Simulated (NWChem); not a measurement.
Run report: C₂H₆FSb, energy and gradient calculation

- system: C₂H₆FSb
- method: PBE/def2-SVP, RKS, core potentials def2-SVP (NWChem 7.3.0)

The geometry comes from this level: PBE0-D4/def2-TZVP.

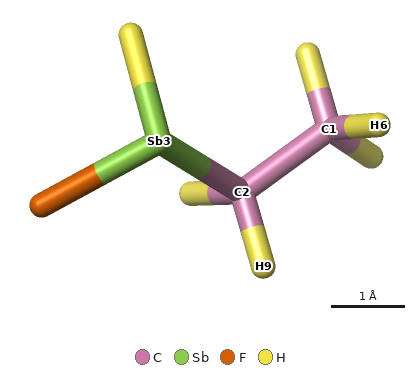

*The structure as given in the input (stick view, seen at a tilt; atoms are numbered from 1 in the order of the input). Sticks mark near contacts.*

Bond lengths as drawn: C–C 1.52 Å, C–H 1.09 Å, C–Sb 2.15 Å, F–Sb 1.93 Å and H–Sb 1.72 Å.

## Key numbers

```csv
quantity,value
outcome,converged
total energy,−419.560693 hartree
largest force,1.146 eV/Å
hardware,"1 thread of AMD EPYC (Zen 5), 16 GiB of memory available, shared host"
wall time,19 s
peak memory,0.14 GiB
```

## Input
```
start c2h6fsb
memory total 2200 mb

geometry units angstroms noautosym nocenter noautoz
  load format xyz c2h6fsb.xyz
end

basis spherical bse
  * library def2-SVP
end

ecp bse
  Sb library def2-SVP
end

dft
  xc xpbe96 cpbe96
  grid fine
  convergence energy 1e-08
  maxiter 100
  mulliken
  print low
end

task dft gradient
```

## File c2h6fsb.xyz
```
10

C      0.237800     1.272800    -0.280600
C     -0.581400     0.062900     0.140100
Sb     0.223800    -1.776000    -0.643500
F     -0.612800    -2.890100     0.687600
H     -0.200300     2.197800     0.104200
H      0.291800     1.375500    -1.368600
H      1.262100     1.215800     0.096600
H     -0.605800    -0.058200     1.224700
H     -1.612800     0.138900    -0.211000
H      1.680900    -1.590400     0.253200
```

Launched with:
```bash
nwchem c2h6fsb.nw > c2h6fsb.out
```

## Log
```
Northwest Computational Chemistry Package (NWChem) 7.3.0
             --------------------------------------------------------

           Job information
           ---------------

    nwchem branch   = 7.3.0
    use scalapack   = T
    input           = c2h6fsb.nw
    prefix          = c2h6fsb.
    data base       = ./c2h6fsb.db
    status          = startup
    nproc           =        1

           Memory information
           ------------------

    heap     =     72089596 doubles =      550.0 Mbytes
    stack    =     72089601 doubles =      550.0 Mbytes
    global   =    144179200 doubles =     1100.0 Mbytes (distinct from heap & stack)
    total    =    288358397 doubles =     2200.0 Mbytes
    verify   = yes
    hardfail = no

           Directory information
           ---------------------

  0 permanent = .
  0 scratch   = .

                                NWChem Input Module
                                -------------------

 Scaling coordinates for geometry "geometry" by  1.889725989
 (inverse scale =  0.529177249)

                             Geometry "geometry" -> ""
                             -------------------------

 Output coordinates in angstroms (scale by  1.889725989 to convert to a.u.)

  No.       Tag          Charge          X              Y              Z
 ---- ---------------- ---------- -------------- -------------- --------------
    1 C                    6.0000     0.23780000     1.27280000    -0.28060000
    2 C                    6.0000    -0.58140000     0.06290000     0.14010000
    3 Sb                  51.0000     0.22380000    -1.77600000    -0.64350000
    4 F                    9.0000    -0.61280000    -2.89010000     0.68760000
    5 H                    1.0000    -0.20030000     2.19780000     0.10420000
    6 H                    1.0000     0.29180000     1.37550000    -1.36860000
    7 H                    1.0000     1.26210000     1.21580000     0.09660000
    8 H                    1.0000    -0.60580000    -0.05820000     1.22470000
    9 H                    1.0000    -1.61280000     0.13890000    -0.21100000
   10 H                    1.0000     1.68090000    -1.59040000     0.25320000

      Atomic Mass
      -----------

      C                 12.000000
      Sb               120.903800
      F                 18.998400
      H                  1.007825

 Effective nuclear repulsion energy (a.u.)     376.5664356241

            Nuclear Dipole moment (a.u.)
            ----------------------------
        X                 Y               Z
 ---------------- ---------------- ----------------
     8.7927060523  -198.9754854334   -51.7293592114

            XYZ format geometry
            -------------------
    10
 geometry
 C                     0.23780000     1.27280000    -0.28060000
 C                    -0.58140000     0.06290000     0.14010000
 Sb                    0.22380000    -1.77600000    -0.64350000
 F                    -0.61280000    -2.89010000     0.68760000
 H                    -0.20030000     2.19780000     0.10420000
 H                     0.29180000     1.37550000    -1.36860000
 H                     1.26210000     1.21580000     0.09660000
 H                    -0.60580000    -0.05820000     1.22470000
 H                    -1.61280000     0.13890000    -0.21100000
 H                     1.68090000    -1.59040000     0.25320000

 ==============================================================================
                                internuclear distances
 ------------------------------------------------------------------------------
       center one      |      center two      | atomic units |  angstroms
 ------------------------------------------------------------------------------
    2 C                |   1 C                |     2.87334  |     1.52050
    3 Sb               |   2 C                |     4.07232  |     2.15498
    4 F                |   3 Sb               |     3.64131  |     1.92690
    5 H                |   1 C                |     2.06632  |     1.09345
    6 H                |   1 C                |     2.06768  |     1.09417
    7 H                |   1 C                |     2.06553  |     1.09303
    8 H                |   2 C                |     2.06285  |     1.09161
    9 H                |   2 C                |     2.06390  |     1.09217
   10 H                |   3 Sb               |     3.25212  |     1.72095
 ------------------------------------------------------------------------------
                         number of included internuclear distances:          9
 ==============================================================================

 ==============================================================================
                                 internuclear angles
 ------------------------------------------------------------------------------
        center 1       |       center 2       |       center 3       |  degrees
 ------------------------------------------------------------------------------
    2 C                |   1 C                |   5 H                |   111.09
    2 C                |   1 C                |   6 H                |   112.11
    2 C                |   1 C                |   7 H                |   111.59
    5 H                |   1 C                |   6 H                |   106.88
    5 H                |   1 C                |   7 H                |   107.35
    6 H                |   1 C                |   7 H                |   107.57
    1 C                |   2 C                |   3 Sb               |   112.15
    1 C                |   2 C                |   8 H                |   112.04
    1 C                |   2 C                |   9 H                |   111.38
    3 Sb               |   2 C                |   8 H                |   105.96
    3 Sb               |   2 C                |   9 H                |   107.18
    8 H                |   2 C                |   9 H                |   107.82
    2 C                |   3 Sb               |   4 F                |    94.59
    2 C                |   3 Sb               |  10 H                |    92.00
    4 F                |   3 Sb               |  10 H                |    94.02
 ------------------------------------------------------------------------------
                            number of included internuclear angles:         15
 ==============================================================================

 Summary of "ao basis" -> "" (spherical)
 ------------------------------------------------------------------------------
       Tag                 Description            Shells   Functions and Types
 ---------------- ------------------------------  ------  ---------------------
 *                          def2-SVP                  on all atoms

                 ECP       "ecp basis" -> "" (cartesian)
                -----
  [basis functions not shown]

                                 NWChem DFT Module
                                 -----------------

                      Basis "ao basis" -> "ao basis" (spherical)
                      -----
  [basis functions not shown]

 Summary of "ao basis" -> "ao basis" (spherical)
 ------------------------------------------------------------------------------
       Tag                 Description            Shells   Functions and Types
 ---------------- ------------------------------  ------  ---------------------
 C                          def2-SVP                 6       14   3s2p1d
 Sb                         def2-SVP                10       26   4s4p2d
 F                          def2-SVP                 6       14   3s2p1d
 H                          def2-SVP                 3        5   2s1p

  Caching 1-el integrals
   Time after variat. SCF:      0.3

     ---------------------------------------------
      Total Density - Mulliken Population Analysis
     ---------------------------------------------

    Atom       Charge   Shell Charges
 -----------   ------   -------------------------------------------------------
    1 C    6     6.26   1.99  0.95  0.19  2.05  1.05  0.03
    2 C    6     6.48   1.99  0.96  0.30  2.02  1.19  0.02
    3 Sb  23    22.00  -0.08  2.11  1.16  0.61  3.04  2.97  1.23  0.84  9.81  0.31
    4 F    9     9.71   1.99  1.15  0.81  3.54  2.22  0.00
    5 H    1     0.90   0.68  0.20  0.03
    6 H    1     0.90   0.68  0.20  0.03
    7 H    1     0.90   0.68  0.20  0.03
    8 H    1     0.88   0.67  0.18  0.03
    9 H    1     0.89   0.68  0.18  0.03
   10 H    1     1.10   0.65  0.43  0.01
   Time prior to 1st pass:      0.3

           Memory utilization after 1st SCF pass:
           Heap Space remaining (MW):       35.46            35464228
          Stack Space remaining (MW):       72.09            72088836

   convergence    iter        energy       DeltaE   RMS-Dens  Diis-err    time
 ---------------- ----- ----------------- --------- --------- ---------  ------
 d= 0,ls=0.0,diis     1   -419.4767288059 -6.24D+02  2.84D-02  6.52D-01     1.7
 d= 0,ls=0.0,diis     2   -418.8900057524  5.87D-01  2.03D-02  6.80D+00     3.0
 d= 0,ls=0.0,diis     3   -419.5572628915 -6.67D-01  3.59D-03  2.28D-02     4.2
 d= 0,ls=0.0,diis     4   -419.5558838421  1.38D-03  1.82D-03  3.25D-02     5.4
 d= 0,ls=0.0,diis     5   -419.5604976441 -4.61D-03  3.95D-04  1.44D-03     6.8
  Resetting Diis
 d= 0,ls=0.0,diis     6   -419.5606843886 -1.87D-04  9.15D-05  6.53D-05     8.2
 d= 0,ls=0.0,diis     7   -419.5606918936 -7.50D-06  6.60D-05  6.85D-06     9.5
 d= 0,ls=0.0,diis     8   -419.5606903025  1.59D-06  3.98D-05  1.82D-05    10.8
 d= 0,ls=0.0,diis     9   -419.5606929632 -2.66D-06  5.91D-06  5.91D-07    12.2
 d= 0,ls=0.0,diis    10   -419.5606930194 -5.62D-08  1.30D-06  2.17D-08    13.5
 d= 0,ls=0.0,diis    11   -419.5606930216 -2.20D-09  3.10D-07  9.99D-10    14.9

         Total DFT energy =     -419.560693021600
      One electron energy =    -1073.167558652221
           Coulomb energy =      491.646219337949
    Exchange-Corr. energy =      -42.739045962258
 Nuclear repulsion energy =      204.699692254931

 Numeric. integr. density =       50.000001273239

     Total iterative time =     14.5s

     ---------------------------------------------
      Total Density - Mulliken Population Analysis
     ---------------------------------------------

    Atom       Charge   Shell Charges
 -----------   ------   -------------------------------------------------------
    1 C    6     6.05   1.98  0.90  0.13  2.13  0.87  0.03
    2 C    6     6.27   1.98  0.92  0.25  2.10  0.99  0.02
    3 Sb  23    22.42  -0.07  2.11  1.36  0.44  3.06  2.96  1.60  0.77  9.76  0.44
    4 F    9     9.40   1.99  1.12  0.84  3.31  2.13  0.00
    5 H    1     0.96   0.74  0.20  0.02
    6 H    1     0.97   0.74  0.20  0.02
    7 H    1     0.96   0.74  0.20  0.02
    8 H    1     0.93   0.73  0.17  0.02
    9 H    1     0.94   0.74  0.18  0.02
   10 H    1     1.10   0.70  0.39  0.01

     -------------------------------------------
      Total Density - Lowdin Population Analysis
     -------------------------------------------

    Atom       Charge   Shell Charges
 -----------   ------   -------------------------------------------------------
    1 C    6     6.08   1.96  0.57  0.30  1.91  1.26  0.07
    2 C    6     6.22   1.96  0.61  0.33  1.90  1.35  0.06
    3 Sb  23    22.43   0.67  1.30  1.00  0.65  3.08  2.79  1.56  1.09  9.49  0.81
    4 F    9     9.32   1.98  1.04  0.82  3.20  2.28  0.00
    5 H    1     0.97   0.64  0.26  0.07
    6 H    1     0.97   0.64  0.27  0.07
    7 H    1     0.97   0.64  0.26  0.07
    8 H    1     0.97   0.63  0.26  0.07
    9 H    1     0.97   0.64  0.26  0.07
   10 H    1     1.10   0.63  0.45  0.03

                         DFT ENERGY GRADIENTS

    atom               coordinates                        gradient
                 x          y          z           x          y          z
   1 C       0.449377   2.405243  -0.530257    0.003892   0.004960  -0.001882
   2 C      -1.098687   0.118864   0.264751   -0.005138  -0.005795   0.002186
   3 Sb      0.422921  -3.356153  -1.216039   -0.006493   0.000272   0.021312
   4 F      -1.158024  -5.461497   1.299376    0.009888   0.012621  -0.014024
   5 H      -0.378512   4.153240   0.196909    0.003936  -0.009698  -0.003606
   6 H       0.551422   2.599318  -2.586279   -0.000779  -0.001576   0.010666
   7 H       2.385023   2.297529   0.182548   -0.010377  -0.000027  -0.003595
   8 H      -1.144796  -0.109982   2.314347    0.000951   0.001691  -0.011109
   9 H      -3.047750   0.262483  -0.398732    0.010736  -0.000403   0.003308
  10 H       3.176440  -3.005420   0.478479   -0.006616  -0.002044  -0.003254

 Task  times  cpu:       18.2s     wall:       18.2s
 Total times  cpu:       18.3s     wall:       18.3s
```

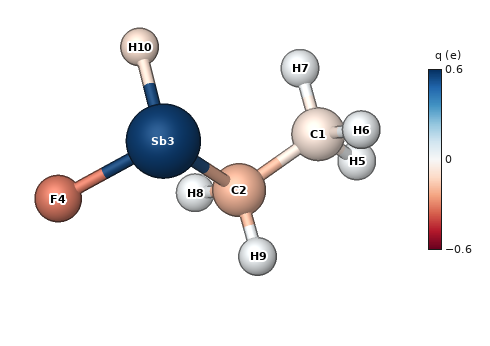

*Löwdin charges, as the colour of each atom (ball-and-stick view, seen at a tilt; atoms are numbered from 1 in the order of the input).*

By element: C −0.22 to −0.08, Sb +0.57, F −0.32 and H −0.10 to +0.03 e.
